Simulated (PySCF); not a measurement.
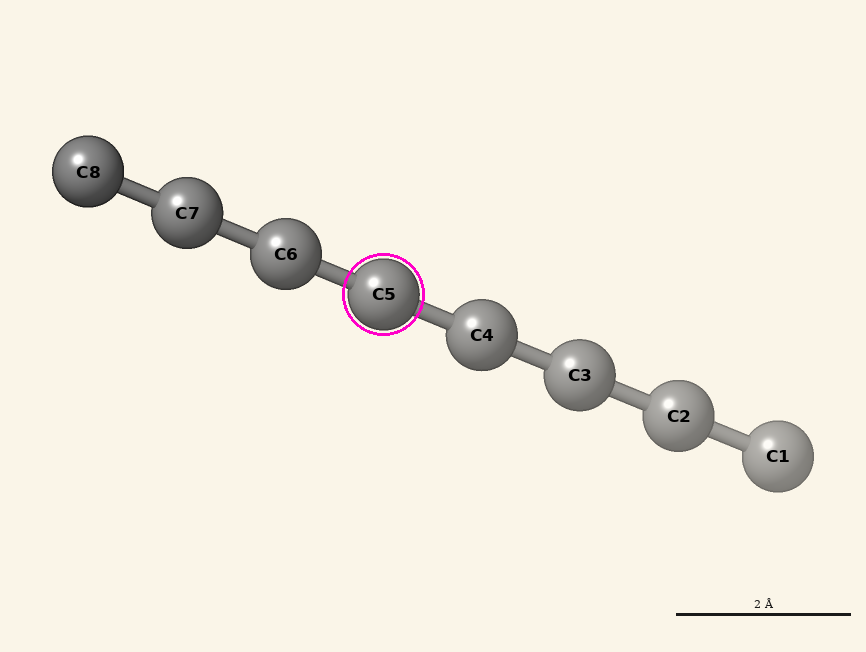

Orthographic view. Depth is shown by fading: the farther an atom, the more it takes the colour of the background. Charge 0, triplet. Computed geometry: PBE0-D3(BJ)/def2-SVP optimisation. No frequency run is at hand to confirm it as a minimum.

**Which atoms are bonded to the circled atom?**

The circled atom is C5; it is bonded to C4, C6.

**Which two atoms are farthest apart in space?**

C1 and C8, 9.04 Å.

**What is the shortest path along bonds from the circled atom to C2?**

C5–C4–C3–C2, 3 bonds; through space the two are 3.86 Å apart.

The spin state was imposed, and no run here compares it with a lower spin, which may lie lower.

Run time: the PBE0-D3(BJ)/def2-SVP geometry optimisation behind this (8 atoms in its input) took 52 s of wall time on one thread of Arm Neoverse V1, with a peak memory of 0.43 GiB. The host was shared with other jobs.
